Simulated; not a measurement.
# Molecular dynamics, with input and output: Al (part 1 of 4)

Al (defect cell, 33 atoms in the cell), computed with DFT r2SCAN, scalar-relativistic, plane waves, PAW, PAW set soft_1, no spin polarisation.

One setting was made poor on purpose. It belongs to a series of runs on one base structure; here: dynamics from the start.

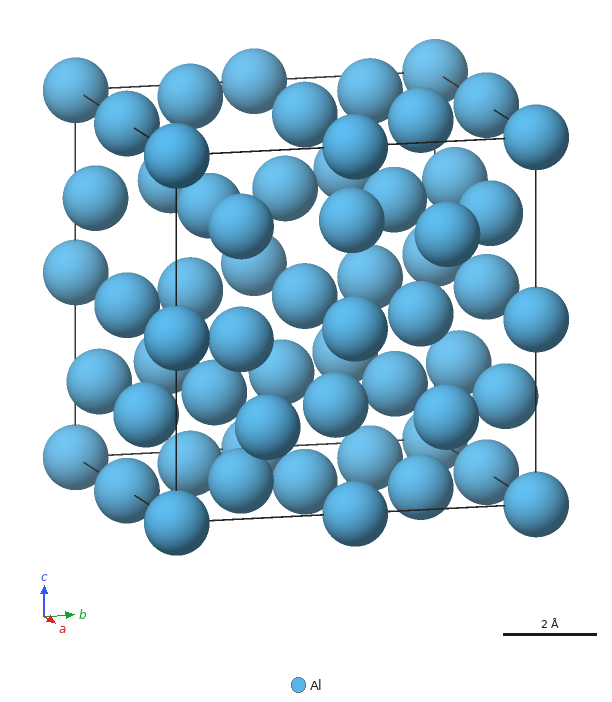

The structure as given in the input (spheres-only view of the cell of the calculation, seen slightly off an axis). An atom can appear more than once, as a periodic image.

Input file
```yaml
crystal:
  lattice:
    - [8.1, 0.0, 0.0]
    - [0.0, 8.1, 0.0]
    - [0.0, 0.0, 8.1]
  atoms:
    - { symbol: Al, position: [0.50218339, 0.00244662, -0.00246825] }
    - { symbol: Al, position: [0.75079832, 0.24971008, 0.0562382] }
    - { symbol: Al, position: [0.74983282, -0.01386223, 0.24969258] }
    - { symbol: Al, position: [-0.00180274, 0.0016474, -0.00166855] }
    - { symbol: Al, position: [0.24930522, 0.25004085, 0.01390192] }
    - { symbol: Al, position: [0.50245835, 0.4973835, -0.00274452] }
    - { symbol: Al, position: [0.74983271, 0.75021718, 0.01389903] }
    - { symbol: Al, position: [0.25028595, -0.00358774, 0.25016188] }
    - { symbol: Al, position: [0.48645981, 0.25004046, 0.24969151] }
    - { symbol: Al, position: [0.74983347, 0.5136706, 0.24969218] }
    - { symbol: Al, position: [0.50257307, 0.00283799, 0.50270906] }
    - { symbol: Al, position: [0.75079425, 0.24971208, 0.44155242] }
    - { symbol: Al, position: [0.75079779, -0.05655864, 0.75040988] }
    - { symbol: Al, position: [-0.0020724, 0.49818772, -0.00193766] }
    - { symbol: Al, position: [0.2502859, 0.74988562, 0.00360076] }
    - { symbol: Al, position: [0.01398708, 0.250041, 0.24969298] }
    - { symbol: Al, position: [0.25028632, 0.5035229, 0.25016193] }
    - { symbol: Al, position: [0.49649847, 0.74988545, 0.25016211] }
    - { symbol: Al, position: [-0.00218503, 0.0020287, 0.5019024] }
    - { symbol: Al, position: [0.24930452, 0.25004062, 0.48636887] }
    - { symbol: Al, position: [0.50285082, 0.49699025, 0.50298721] }
    - { symbol: Al, position: [0.74983354, 0.75021759, 0.48637214] }
    - { symbol: Al, position: [0.24930512, -0.01386271, 0.74994226] }
    - { symbol: Al, position: [0.44027325, 0.24971256, 0.75040674] }
    - { symbol: Al, position: [0.75079496, 0.55811985, 0.75040788] }
    - { symbol: Al, position: [0.00359472, 0.74988578, 0.25016166] }
    - { symbol: Al, position: [-0.00245787, 0.49780418, 0.50217375] }
    - { symbol: Al, position: [0.25028637, 0.74988557, 0.49649109] }
    - { symbol: Al, position: [0.05499244, 0.24971016, 0.75041018] }
    - { symbol: Al, position: [0.24930463, 0.51367137, 0.74994248] }
    - { symbol: Al, position: [0.48646231, 0.750218, 0.74994273] }
    - { symbol: Al, position: [0.01398465, 0.75021698, 0.74994206] }
    - { symbol: Al, position: [0.7467983, 0.25106377, 0.7484946] }
basis:
  ecutwfc: 500.0
kpoints:
  mp_grid: { grid: [2, 2, 2] }
hamiltonian:
  xc: r2scan
  pseudopotentials: { kind: paw, paw: { folder: soft_1 } }
scf:
  occupations: { method: fermi_dirac, width: 0.15 }
  lower_state_search: "off"
  max_iter: 54
md:
  timestep: 8
  n_steps: 100
  ensemble: nvt_nose_hoover
  temperature: 600.0
  initial_velocities: maxwell_boltzmann
  seed: 128177
  nose_hoover: { tau: 100.0, chain_length: 5 }
```

Launched with:
```bash
dft run input.yaml --threads 4 --pin off --max-ram 10240MiB --backend cpu --events-out ev --progress --plain --runs-dir out
```

Output
```
Warning: md: disabling space-group detection — thermal motion breaks the input geometry's symmetry, so no spatial operation reduces the k-mesh or symmetrises the density; time reversal is kept, so that k and −k are solved as one point where they differ and the mesh holds both, and exact exchange and, on two spinor components, a DFT+U term hold to it where the run has them: on two components no moment then forms, and a state that bears one, which a typed moment (crystal.atoms[].spin; refused beside efield: under a hybrid functional) reaches, can lie lower, under hf by electronvolts; crystal.symmetry.detect: false (a key that needs symmetry detection or time reversal refuses this as the deck is read) with time_reversal: false beside it drops time reversal too
band count auto-derived: 85 (N_el = 99.0; filled up to band 50; 83 by the electrons, moments and atoms)
Engine: dft, aarch64-unknown-linux-gnu
Pseudopotentials: kind: paw
Pseudopotential: Al, paw, valence charge 3, recommended cutoff 500 eV (meta_gga), [file]
Functional definition: r2SCAN
  parameter k0 = 0.174
  parameter k1 = 0.065
  parameter a1 = 4.9479
  exchange = r2scan_x(k0 = k0, k1 = k1, a1 = a1)
  correlation = r2scan_c
Crystal: 33 atoms, lattice volume = 531.441 Å³
Basis set: ecut = 500 eV, 13517 PW (Γ), exchange–correlation on 240×240×240 points (64 copies of the dense FFT grid, shifted against one another)
Bands: 85, of which v1, the nominal top of the filled ones, is band 50 counted from 1 (49 counted from 0)
Symmetry: 1 space group operations
k-points: 8
Non-local potential: Al, projectors of the file, l = 0: 2, l = 1: 2, l = 2: 1
PAW form: soft (Blöchl's): semilocal exchange-correlation on the pseudo side does not see the compensation charge
PAW frozen core: Al, regenerated for the run's functional (the file was generated under x = pbe(κ = 0.804, μ = 0.2195149727645171), c = pbe(β = 0.06672455060314922))
PAW one-centre angular grid: Al, 302 points (default); XC on 160 Gauss nodes
Initial density: superposition of atomic densities (chi_scale 0.1, normalization cell)
Initial wavefunctions: pseudopotential atomic-orbital guess
Functional: x = r2scan, c = r2scan; τ floored in thin density (d = 2e-4 eV/Å³)
SCF iter   1: F=-17831.137868 eV  HF=-17831.425118 eV  |F-HF|=2.87e-1  |Δ(HF+E_count)|=         —  Δρ=2.61e-2  dr2=4.38e0  dr2_τ=1.46e-1  ethr=3.10e-3  ⟨swp⟩=6.8  Hψ=3267  notcnv=0
preconditioner: auto → Kerker (q_TF=auto, 2.062 Å⁻¹)  [metal: Δε(μ)=0.146 eV  Ē_g=7.525 eV  σ=0.150 eV  W_gap=0.23  n_scr=80 (ndim 8)  ℏωp=16.0 eV  f_vac=0.000  D(μ)=7.84/eV (n_scr^D=32)]
SCF iter   2: F=-17831.494843 eV  HF=-17831.801292 eV  |F-HF|=3.06e-1  |Δ(HF+E_count)|=   3.76e-1  Δρ=1.79e-2  dr2=1.98e0  dr2_τ=6.35e-3  ethr=3.10e-3  ⟨swp⟩=2.0  Hψ=995  notcnv=0  defer=15
SCF iter   3: F=-17831.657835 eV  HF=-17831.666279 eV  |F-HF|=8.44e-3  |Δ(HF+E_count)|=   1.35e-1  Δρ=1.14e-3  dr2=1.45e-2  dr2_τ=2.98e-4  ethr=2.00e-3  ⟨swp⟩=2.6  Hψ=1086  notcnv=0  defer=18
SCF iter   4: F=-17831.664254 eV  HF=-17831.664682 eV  |F-HF|=4.28e-4  |Δ(HF+E_count)|=   1.60e-3  Δρ=3.98e-4  dr2=1.08e-3  dr2_τ=1.15e-5  ethr=1.47e-5  ⟨swp⟩=2.0  Hψ=1088  notcnv=0  defer=18
SCF iter   5: F=-17831.664355 eV  HF=-17831.664346 eV  |F-HF|=8.88e-6  |Δ(HF+E_count)|=   3.36e-4  Δρ=5.76e-5  dr2=2.20e-5  dr2_τ=5.77e-8  ethr=1.09e-6  ⟨swp⟩=2.0  Hψ=1075  notcnv=0  defer=18
SCF iter   6: F=-17831.664333 eV  HF=-17831.664332 eV  |F-HF|=1.12e-6  |Δ(HF+E_count)|=   1.43e-5  Δρ=1.39e-5  dr2=1.15e-6  dr2_τ=2.08e-9  ethr=2.22e-8  ⟨swp⟩=2.0  Hψ=1059  notcnv=0  defer=18
SCF iter   7: F=-17831.664333 eV  HF=-17831.664333 eV  |F-HF|=1.91e-8  |Δ(HF+E_count)|=   1.42e-6  Δρ=2.29e-6  dr2=3.02e-8  dr2_τ=2.82e-10  ethr=3.33e-11  ⟨swp⟩=3.0  Hψ=2392  notcnv=0
SCF 1 converged in 7 iterations: F = -17831.664333 eV  dr2 = 3.02e-8
  greatest PAW one-centre occupation: 0.487 electrons in one spin orbital (limit 2), on the Al atom at site 32 (counted from 0), in its partial waves of l = 0
md step     0: t =     0.00 fs  T =   600.0 K  F+E_penalty+E_count = -17831.66433333 eV  E_kin = 2.481792 eV  conserved = -17829.18254135 eV  (7 SCF iters)
Initial density: handed on by an earlier stage of this run
Initial wavefunctions: those handed on with the density
iter 1 solved again at ethr=3.03e-4 eV; its pass at ethr=3.10e-3 eV (dr2=3.00e-1 eV) is discarded
SCF iter   1: F=-17831.059065 eV  HF=-17831.287434 eV  |F-HF|=2.28e-1  |Δ(HF+E_count)|=         —  Δρ=3.70e-3  dr2=3.03e-1  dr2_τ=5.81e-3  ethr=3.03e-4  ⟨swp⟩=2.8  Hψ=4014  notcnv=0  defer=3
preconditioner: auto → Kerker (q_TF=auto, 2.062 Å⁻¹)  [metal: Δε(μ)=0.078 eV  Ē_g=7.481 eV  σ=0.150 eV  W_gap=0.13  n_scr=80 (ndim 8)  ℏωp=16.0 eV  f_vac=0.000  D(μ)=8.68/eV (n_scr^D=32)]
SCF iter   2: F=-17831.181300 eV  HF=-17831.262918 eV  |F-HF|=8.16e-2  |Δ(HF+E_count)|=   2.45e-2  Δρ=2.27e-3  dr2=1.03e-1  dr2_τ=6.21e-5  ethr=3.03e-4  ⟨swp⟩=1.0  Hψ=712  notcnv=0
SCF iter   3: F=-17831.240380 eV  HF=-17831.240905 eV  |F-HF|=5.24e-4  |Δ(HF+E_count)|=   2.20e-2  Δρ=2.17e-4  dr2=8.45e-4  dr2_τ=4.65e-6  ethr=1.04e-4  ⟨swp⟩=3.0  Hψ=1053  notcnv=0
SCF iter   4: F=-17831.240928 eV  HF=-17831.240939 eV  |F-HF|=1.16e-5  |Δ(HF+E_count)|=   3.46e-5  Δρ=8.45e-5  dr2=5.39e-5  dr2_τ=1.62e-7  ethr=8.53e-7  ⟨swp⟩=2.5  Hψ=1161  notcnv=0
SCF iter   5: F=-17831.240941 eV  HF=-17831.240941 eV  |F-HF|=6.27e-7  |Δ(HF+E_count)|=   1.31e-6  Δρ=1.43e-5  dr2=1.17e-6  dr2_τ=4.01e-9  ethr=5.45e-8  ⟨swp⟩=2.5  Hψ=1064  notcnv=0
SCF iter   6: F=-17831.240908 eV  HF=-17831.240908 eV  |F-HF|=4.97e-8  |Δ(HF+E_count)|=   3.27e-5  Δρ=2.77e-6  dr2=4.98e-8  dr2_τ=1.34e-10  ethr=1.18e-9  ⟨swp⟩=2.0  Hψ=1098  notcnv=0
SCF iter   7: F=-17831.240908 eV  HF=-17831.240908 eV  |F-HF|=2.45e-9  |Δ(HF+E_count)|=   6.61e-8  Δρ=6.28e-7  dr2=2.47e-9  dr2_τ=7.61e-12  ethr=3.33e-11  ⟨swp⟩=4.0  Hψ=1817  notcnv=0
SCF 2 converged in 7 iterations: F = -17831.240908 eV  dr2 = 2.47e-9
  greatest PAW one-centre occupation: 0.493 electrons in one spin orbital (limit 2), on the Al atom at site 32 (counted from 0), in its partial waves of l = 0
md step     1: t =     8.00 fs  T =   503.5 K  F+E_penalty+E_count = -17831.24090793 eV  E_kin = 2.082771 eV  conserved = -17829.15867348 eV  (7 SCF iters)
[... from here on the SCF iterations and repeated set-up lines of each step are left out, up to the last step ...]
SCF 3 converged in 7 iterations: F = -17830.398760 eV  dr2 = 3.16e-9
md step     2: t =    16.00 fs  T =   315.2 K  F+E_penalty+E_count = -17830.39875975 eV  E_kin = 1.303739 eV  conserved = -17829.09951094 eV  (7 SCF iters)
md step     3: t =    24.00 fs  T =   212.5 K  F+E_penalty+E_count = -17829.96530810 eV  E_kin = 0.879091 eV  conserved = -17829.09958217 eV  (7 SCF iters)
md step     4: t =    32.00 fs  T =   216.6 K  F+E_penalty+E_count = -17829.99359585 eV  E_kin = 0.895889 eV  conserved = -17829.12588614 eV  (7 SCF iters)
md step     5: t =    40.00 fs  T =   243.9 K  F+E_penalty+E_count = -17830.08697415 eV  E_kin = 1.008676 eV  conserved = -17829.13051729 eV  (6 SCF iters)
md step     6: t =    48.00 fs  T =   265.1 K  F+E_penalty+E_count = -17830.13014179 eV  E_kin = 1.096663 eV  conserved = -17829.12046328 eV  (6 SCF iters)
md step     7: t =    56.00 fs  T =   301.8 K  F+E_penalty+E_count = -17830.23379236 eV  E_kin = 1.248241 eV  conserved = -17829.11904984 eV  (5 SCF iters)
md step     8: t =    64.00 fs  T =   356.1 K  F+E_penalty+E_count = -17830.40638476 eV  E_kin = 1.472905 eV  conserved = -17829.12693233 eV  (5 SCF iters)
md step     9: t =    72.00 fs  T =   397.6 K  F+E_penalty+E_count = -17830.51364333 eV  E_kin = 1.644730 eV  conserved = -17829.13303295 eV  (5 SCF iters)
md step    10: t =    80.00 fs  T =   396.6 K  F+E_penalty+E_count = -17830.43726150 eV  E_kin = 1.640609 eV  conserved = -17829.13266684 eV  (7 SCF iters)
md step    11: t =    88.00 fs  T =   353.4 K  F+E_penalty+E_count = -17830.18111899 eV  E_kin = 1.461620 eV  conserved = -17829.11859901 eV  (5 SCF iters)
md step    12: t =    96.00 fs  T =   314.8 K  F+E_penalty+E_count = -17829.95204926 eV  E_kin = 1.301984 eV  conserved = -17829.10093452 eV  (5 SCF iters)
md step    13: t =   104.00 fs  T =   332.1 K  F+E_penalty+E_count = -17829.98255886 eV  E_kin = 1.373770 eV  conserved = -17829.10611751 eV  (5 SCF iters)
md step    14: t =   112.00 fs  T =   386.7 K  F+E_penalty+E_count = -17830.17951820 eV  E_kin = 1.599372 eV  conserved = -17829.12533608 eV  (5 SCF iters)
md step    15: t =   120.00 fs  T =   414.0 K  F+E_penalty+E_count = -17830.24597241 eV  E_kin = 1.712248 eV  conserved = -17829.12824608 eV  (6 SCF iters)
md step    16: t =   128.00 fs  T =   396.2 K  F+E_penalty+E_count = -17830.10978337 eV  E_kin = 1.638946 eV  conserved = -17829.11246235 eV  (5 SCF iters)
md step    17: t =   136.00 fs  T =   373.8 K  F+E_penalty+E_count = -17829.96550614 eV  E_kin = 1.546324 eV  conserved = -17829.10500231 eV  (5 SCF iters)
md step    18: t =   144.00 fs  T =   368.9 K  F+E_penalty+E_count = -17829.90807662 eV  E_kin = 1.525855 eV  conserved = -17829.11191501 eV  (5 SCF iters)
md step    19: t =   152.00 fs  T =   363.5 K  F+E_penalty+E_count = -17829.84257196 eV  E_kin = 1.503441 eV  conserved = -17829.11421068 eV  (6 SCF iters)
md step    20: t =   160.00 fs  T =   348.0 K  F+E_penalty+E_count = -17829.72677003 eV  E_kin = 1.439642 eV  conserved = -17829.10881477 eV  (7 SCF iters)
md step    21: t =   168.00 fs  T =   349.6 K  F+E_penalty+E_count = -17829.66751985 eV  E_kin = 1.446092 eV  conserved = -17829.09153773 eV  (6 SCF iters)
md step    22: t =   176.00 fs  T =   410.2 K  F+E_penalty+E_count = -17829.87635974 eV  E_kin = 1.696828 eV  conserved = -17829.10464223 eV  (5 SCF iters)
md step    23: t =   184.00 fs  T =   489.5 K  F+E_penalty+E_count = -17830.15835791 eV  E_kin = 2.024712 eV  conserved = -17829.12364715 eV  (6 SCF iters)
md step    24: t =   192.00 fs  T =   518.6 K  F+E_penalty+E_count = -17830.20242027 eV  E_kin = 2.144918 eV  conserved = -17829.11653233 eV  (5 SCF iters)
md step    25: t =   200.00 fs  T =   495.3 K  F+E_penalty+E_count = -17830.03474586 eV  E_kin = 2.048732 eV  conserved = -17829.10960226 eV  (5 SCF iters)
md step    26: t =   208.00 fs  T =   441.4 K  F+E_penalty+E_count = -17829.74791115 eV  E_kin = 1.825787 eV  conserved = -17829.10196204 eV  (5 SCF iters)
md step    27: t =   216.00 fs  T =   384.3 K  F+E_penalty+E_count = -17829.45197853 eV  E_kin = 1.589692 eV  conserved = -17829.09070942 eV  (5 SCF iters)
md step    28: t =   224.00 fs  T =   361.8 K  F+E_penalty+E_count = -17829.30644281 eV  E_kin = 1.496656 eV  conserved = -17829.08291814 eV  (6 SCF iters)
md step    29: t =   232.00 fs  T =   394.3 K  F+E_penalty+E_count = -17829.40292359 eV  E_kin = 1.631128 eV  conserved = -17829.09154683 eV  (6 SCF iters)
md step    30: t =   240.00 fs  T =   452.7 K  F+E_penalty+E_count = -17829.60282816 eV  E_kin = 1.872562 eV  conserved = -17829.10242687 eV  (7 SCF iters)
md step    31: t =   248.00 fs  T =   497.3 K  F+E_penalty+E_count = -17829.72565388 eV  E_kin = 2.057129 eV  conserved = -17829.09757848 eV  (6 SCF iters)
md step    32: t =   256.00 fs  T =   528.2 K  F+E_penalty+E_count = -17829.78880287 eV  E_kin = 2.184853 eV  conserved = -17829.09089132 eV  (6 SCF iters)
md step    33: t =   264.00 fs  T =   554.5 K  F+E_penalty+E_count = -17829.84632406 eV  E_kin = 2.293418 eV  conserved = -17829.09654009 eV  (5 SCF iters)
md step    34: t =   272.00 fs  T =   554.7 K  F+E_penalty+E_count = -17829.80076199 eV  E_kin = 2.294358 eV  conserved = -17829.10347836 eV  (5 SCF iters)
md step    35: t =   280.00 fs  T =   509.8 K  F+E_penalty+E_count = -17829.55659212 eV  E_kin = 2.108568 eV  conserved = -17829.09298451 eV  (5 SCF iters)
md step    36: t =   288.00 fs  T =   456.2 K  F+E_penalty+E_count = -17829.27090374 eV  E_kin = 1.887160 eV  conserved = -17829.07137867 eV  (6 SCF iters)
md step    37: t =   296.00 fs  T =   462.1 K  F+E_penalty+E_count = -17829.25070962 eV  E_kin = 1.911386 eV  conserved = -17829.06894075 eV  (5 SCF iters)
md step    38: t =   304.00 fs  T =   527.4 K  F+E_penalty+E_count = -17829.50360768 eV  E_kin = 2.181412 eV  conserved = -17829.09845792 eV  (6 SCF iters)
md step    39: t =   312.00 fs  T =   566.0 K  F+E_penalty+E_count = -17829.61755272 eV  E_kin = 2.341187 eV  conserved = -17829.10331743 eV  (5 SCF iters)
md step    40: t =   320.00 fs  T =   560.4 K  F+E_penalty+E_count = -17829.51744522 eV  E_kin = 2.318106 eV  conserved = -17829.07623689 eV  (7 SCF iters)
md step    41: t =   328.00 fs  T =   566.3 K  F+E_penalty+E_count = -17829.51105888 eV  E_kin = 2.342192 eV  conserved = -17829.09373776 eV  (6 SCF iters)
md step    42: t =   336.00 fs  T =   547.5 K  F+E_penalty+E_count = -17829.39599623 eV  E_kin = 2.264437 eV  conserved = -17829.10219901 eV  (6 SCF iters)
md step    43: t =   344.00 fs  T =   477.7 K  F+E_penalty+E_count = -17829.03784535 eV  E_kin = 1.975759 eV  conserved = -17829.07455865 eV  (6 SCF iters)
md step    44: t =   352.00 fs  T =   433.0 K  F+E_penalty+E_count = -17828.79566695 eV  E_kin = 1.791124 eV  conserved = -17829.05639293 eV  (6 SCF iters)
```

Run time: the r2SCAN dynamics run behind this (33 atoms in its input) took 27 min (wall time) on 4 threads of Arm Neoverse V1, with a peak memory of 2.8 GiB. The host was shared, so the time is rough. The program was a development build.
